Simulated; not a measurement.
**Geometry relaxation, with input and output: CH4AlBrCl2 (part 2 of 2)**

The same run, continued: CH4AlBrCl2; RKS PBE0-D4/def2-TZVP. The geometry is a transition state displaced along its imaginary mode. The reaction was set up to form Al1–Br6 and Cl2–H5 and to break Al1–Cl2 and H5–Br6 (atoms counted from 1 in the order of the input); sticks are drawn by distance alone.

Geometry of the input (Å):
```
Al 0.0461  0.4641  0.5055
Cl 2.0567  0.1161  1.1386
C  -0.3445  0.2463  -1.3811
Cl -1.0107  1.8075  1.7410
H  0.8108  -1.4192  1.6565
Br -0.3827  -1.9098  1.6402
H  0.0757  1.1284  -1.8804
H  -1.4078  0.1997  -1.6262
H  0.1565  -0.6330  -1.7940
```

```
1584 factors; their error is unknown
mean field -102775.99967986 eV, -3776.9483241601 hartree, gradient 1.7e-5 eV, S^2 0.000000; 1 other end points of the search recorded, 0 dependent functions left out
the calculation of the forces begins
reference -102775.99971270 eV, -3776.9483253670 hartree; 46, 46 occupied and 168, 168 virtual orbitals, 1584 factors
Total energy: -102776.23639237 eV, -3776.9570231844 hartree
Atom 0 at     0.166661     0.609650     0.448533 Å, force     0.000063     0.002659     0.001166 eV/Å
Atom 1 at     2.185013     0.402137     1.066061 Å, force    -0.000018    -0.000733    -0.000258 eV/Å
Atom 2 at    -0.324434     0.287997    -1.392877 Å, force     0.001696    -0.001739    -0.002311 eV/Å
Atom 3 at    -1.024848     1.833658     1.678704 Å, force    -0.000114    -0.000475     0.000851 eV/Å
Atom 4 at     0.807065    -1.974906     1.973405 Å, force     0.000455    -0.000003     0.000663 eV/Å
Atom 5 at    -0.545327    -1.860399     1.532989 Å, force    -0.000824    -0.000032     0.000165 eV/Å
Atom 6 at    -0.080526     1.161952    -2.004598 Å, force    -0.000693     0.000772     0.000565 eV/Å
Atom 7 at    -1.397501     0.107237    -1.494450 Å, force    -0.000140    -0.000384     0.000164 eV/Å
Atom 8 at     0.213897    -0.567325    -1.807767 Å, force    -0.000428    -0.000065    -0.001003 eV/Å
Dipole moment:    -0.107148    -0.646017    -0.097559 e Å
```

Trajectory as extended XYZ (Å, eV, eV/Å), 12 frames, from step=1 to step=12
```
9
Properties=species:S:1:pos:R:3:forces:R:3 step=1 energy=-102775.67873
Al    0.0461    0.4641    0.5055   -0.3338   0.3554  -0.2529
Cl    2.0567    0.1161    1.1386    0.5521   0.4294  -0.0986
C    -0.3445    0.2463   -1.3811    0.1110   0.0898   0.0966
Cl   -1.0107    1.8075    1.7410    0.0454  -0.1115  -0.0814
H     0.8108   -1.4192    1.6565    5.1640   1.5817   0.3561
Br   -0.3827   -1.9098    1.6402   -5.4919  -2.3056  -0.0463
H     0.0757    1.1284   -1.8804   -0.0522  -0.0571  -0.0656
H    -1.4078    0.1997   -1.6262    0.0302   0.0023   0.0799
H     0.1565   -0.6330   -1.7940   -0.0248   0.0155   0.0123
9
Properties=species:S:1:pos:R:3:forces:R:3 step=2 energy=-102776.18445
Al    0.0633    0.5078    0.4886    0.0702   0.0671  -0.0372
Cl    2.1067    0.2197    1.1030   -0.0597   0.0569  -0.0341
C    -0.3381    0.2610   -1.3863    0.0452   0.0651   0.0228
Cl   -1.0191    1.8143    1.7301   -0.0049  -0.0452  -0.0255
H     0.8729   -1.5798    1.7570    0.6840   0.0379   0.1432
Br   -0.4954   -1.9260    1.6185   -0.6942  -0.1405  -0.0904
H     0.0537    1.1352   -1.9208   -0.0456  -0.0570  -0.0293
H    -1.4068    0.1903   -1.6004    0.0159   0.0067   0.0405
H     0.1628   -0.6225   -1.7896   -0.0108   0.0089   0.0099
9
Properties=species:S:1:pos:R:3:forces:R:3 step=3 energy=-102776.19572
Al    0.0667    0.5454    0.4721    0.2161  -0.0788   0.0522
Cl    2.1026    0.2498    1.0966   -0.0298   0.0930  -0.0404
C    -0.3393    0.2767   -1.3959    0.0112   0.0740  -0.0193
Cl   -1.0353    1.8287    1.7162   -0.0403   0.0083  -0.0051
H     0.9304   -1.7338    1.8598   -0.7986  -0.0708  -0.1565
Br   -0.5102   -1.8862    1.5866    0.6916   0.0142   0.1634
H     0.0362    1.1395   -1.9587   -0.0438  -0.0488  -0.0119
H    -1.4108    0.1932   -1.5898   -0.0016   0.0066   0.0066
H     0.1597   -0.6132   -1.7868   -0.0048   0.0022   0.0111
9
Properties=species:S:1:pos:R:3:forces:R:3 step=4 energy=-102776.16500 accepted=F
Al    0.1788    0.5655    0.4881   -0.2148   0.2153  -0.0324
Cl    2.2438    0.3325    1.0253   -0.4292  -0.0360   0.0633
C    -0.3109    0.2675   -1.3610   -0.0081   0.0341  -0.0038
Cl   -1.0732    1.7736    1.7093    0.3325  -0.1709  -0.1242
H     0.7880   -1.6836    1.7933   -0.2423  -0.2026   0.0379
Br   -0.6226   -1.9183    1.5675    0.4713   0.1957   0.0041
H    -0.0239    1.1389   -1.9596    0.0062  -0.0246   0.0092
H    -1.3883    0.1241   -1.4899    0.0736   0.0065   0.0687
H     0.2083   -0.6002   -1.7730    0.0108  -0.0175  -0.0228
9
Properties=species:S:1:pos:R:3:forces:R:3 step=5 energy=-102776.22069
Al    0.1099    0.5593    0.4717    0.0502   0.0212  -0.0134
Cl    2.1451    0.2947    1.0736   -0.0917   0.0246   0.0087
C    -0.3282    0.2804   -1.3896   -0.0135   0.0254  -0.0001
Cl   -1.0447    1.8122    1.7071    0.0363  -0.0347  -0.0159
H     0.8717   -1.7492    1.8553   -0.1552  -0.0764   0.0025
Br   -0.5359   -1.9104    1.5935    0.1796   0.0750  -0.0027
H     0.0119    1.1422   -1.9745   -0.0182  -0.0265   0.0138
H    -1.4039    0.1756   -1.5507    0.0145   0.0000   0.0111
H     0.1739   -0.6047   -1.7864   -0.0020  -0.0086  -0.0040
9
Properties=species:S:1:pos:R:3:forces:R:3 step=6 energy=-102776.22826
Al    0.1346    0.5954    0.4552   -0.0323  -0.0387   0.0589
Cl    2.1413    0.3146    1.1029    0.0536   0.0686  -0.0193
C    -0.3251    0.2893   -1.3959   -0.0385  -0.0133  -0.0085
Cl   -1.0405    1.8229    1.6983    0.0259  -0.0074  -0.0360
H     0.8673   -1.8408    1.8951   -0.0479  -0.0281   0.0058
Br   -0.5246   -1.8820    1.5634    0.0024  -0.0061  -0.0070
H    -0.0252    1.1465   -2.0074    0.0141  -0.0451  -0.0021
H    -1.4016    0.1555   -1.5261   -0.0239   0.0280   0.0235
H     0.1739   -0.6013   -1.7856    0.0466   0.0422  -0.0154
9
Properties=species:S:1:pos:R:3:forces:R:3 step=7 energy=-102776.23351
Al    0.1483    0.5852    0.4580    0.0413   0.0219  -0.0863
Cl    2.1665    0.3652    1.0829    0.0114   0.0048   0.0042
C    -0.3268    0.2920   -1.3928    0.0105  -0.0319  -0.0029
Cl   -1.0394    1.8191    1.6719   -0.0443   0.0439   0.0700
H     0.8433   -1.9049    1.9376   -0.0099  -0.0196   0.0088
Br   -0.5319   -1.8749    1.5518    0.0024   0.0029  -0.0076
H    -0.0375    1.1488   -2.0095   -0.0068   0.0090   0.0454
H    -1.4059    0.1557   -1.5043    0.0220  -0.0139  -0.0170
H     0.1835   -0.5861   -1.7957   -0.0267  -0.0170  -0.0144
9
Properties=species:S:1:pos:R:3:forces:R:3 step=8 energy=-102776.23523
Al    0.1709    0.6143    0.4490   -0.0275   0.0110  -0.0150
Cl    2.1835    0.4028    1.0812    0.0085   0.0062  -0.0023
C    -0.3229    0.2927   -1.3928   -0.0307  -0.0126  -0.0188
Cl   -1.0374    1.8321    1.6697    0.0136  -0.0036   0.0062
H     0.8203   -1.9797    1.9664   -0.1492   0.0145  -0.0480
Br   -0.5400   -1.8646    1.5298    0.1445  -0.0071   0.0432
H    -0.0680    1.1525   -2.0215   -0.0047  -0.0221   0.0448
H    -1.4016    0.1294   -1.4830    0.0495   0.0071  -0.0059
H     0.1952   -0.5796   -1.7988   -0.0041   0.0066  -0.0041
9
Properties=species:S:1:pos:R:3:forces:R:3 step=9 energy=-102776.23609
Al    0.1661    0.6129    0.4505    0.0008  -0.0003   0.0014
Cl    2.1827    0.4024    1.0767   -0.0115   0.0087  -0.0063
C    -0.3236    0.2879   -1.3914   -0.0194   0.0000  -0.0074
Cl   -1.0343    1.8340    1.6765    0.0144  -0.0099  -0.0073
H     0.8158   -1.9709    1.9589    0.0449  -0.0052   0.0161
Br   -0.5388   -1.8626    1.5299   -0.0497   0.0042  -0.0129
H    -0.0650    1.1519   -2.0118   -0.0057  -0.0076   0.0145
H    -1.4010    0.1252   -1.4889    0.0291   0.0036  -0.0053
H     0.1982   -0.5808   -1.8003   -0.0029   0.0066   0.0072
9
Properties=species:S:1:pos:R:3:forces:R:3 step=10 energy=-102776.23631
Al    0.1661    0.6105    0.4493    0.0049   0.0070  -0.0020
Cl    2.1858    0.4096    1.0650   -0.0069  -0.0038  -0.0010
C    -0.3246    0.2881   -1.3923    0.0044  -0.0037   0.0046
Cl   -1.0287    1.8310    1.6795   -0.0020   0.0029   0.0040
H     0.8090   -1.9805    1.9688   -0.0011   0.0010   0.0000
Br   -0.5446   -1.8584    1.5338    0.0029  -0.0019   0.0009
H    -0.0718    1.1575   -2.0069   -0.0004   0.0008   0.0011
H    -1.3988    0.1156   -1.4952   -0.0023  -0.0007  -0.0008
H     0.2076   -0.5734   -1.8020    0.0006  -0.0016  -0.0068
9
Properties=species:S:1:pos:R:3:forces:R:3 step=11 energy=-102776.23631
Al    0.1662    0.6122    0.4488   -0.0024  -0.0158  -0.0005
Cl    2.1844    0.4028    1.0660    0.0027   0.0043   0.0005
C    -0.3240    0.2868   -1.3925   -0.0009   0.0078  -0.0051
Cl   -1.0275    1.8315    1.6814    0.0022   0.0034  -0.0037
H     0.8088   -1.9740    1.9697   -0.0013  -0.0002   0.0003
Br   -0.5449   -1.8585    1.5334    0.0000  -0.0038   0.0020
H    -0.0755    1.1592   -2.0047   -0.0029   0.0002  -0.0036
H    -1.3979    0.1110   -1.4951    0.0011   0.0011   0.0015
H     0.2105   -0.5711   -1.8071    0.0016   0.0030   0.0085
9
Properties=species:S:1:pos:R:3:forces:R:3 step=12 energy=-102776.23636
Al    0.1667    0.6097    0.4485    0.0001   0.0027   0.0012
Cl    2.1850    0.4021    1.0661    0.0000  -0.0007  -0.0003
C    -0.3244    0.2880   -1.3929    0.0017  -0.0017  -0.0023
Cl   -1.0248    1.8337    1.6787   -0.0001  -0.0005   0.0009
H     0.8071   -1.9749    1.9734    0.0005   0.0000   0.0007
Br   -0.5453   -1.8604    1.5330   -0.0008   0.0000   0.0002
H    -0.0805    1.1620   -2.0046   -0.0007   0.0008   0.0006
H    -1.3975    0.1072   -1.4945   -0.0001  -0.0004   0.0002
H     0.2139   -0.5673   -1.8078   -0.0004  -0.0001  -0.0010
```

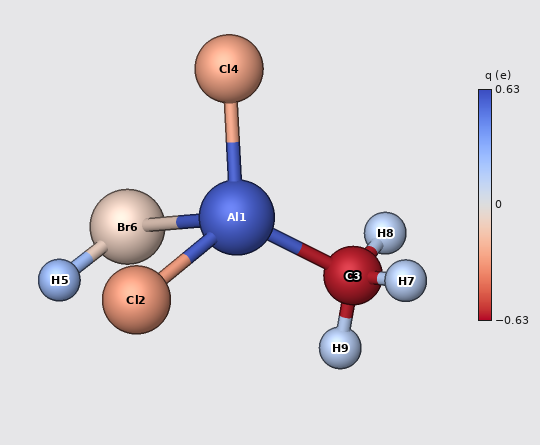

Figure 1. Mulliken charges, as the colour of each atom (ball-and-stick view, seen at a tilt; atoms are numbered from 1 in the order of the input). By element: Al +0.57, Cl −0.30 to −0.27, C −0.60, H +0.15 to +0.25 and Br −0.09 e.

Summary

| quantity | value |
| --- | --- |
| outcome | converged |
| total energy | −102776.2364 eV |
| mean-field energy | −102775.9997 eV |
| dispersion energy | −0.2367 eV |
| SCF solution under orbital rotations | stable |
| largest force (length of the vector) at the end | 0.003 eV/Å |
| dipole moment | 3.18 D |
| wall time | 41 s (CPU time 4.8 min) |
| peak memory | 0.78 GiB |

Hardware: 8 threads of Arm Neoverse V1. The host was shared, and the program was a development build.
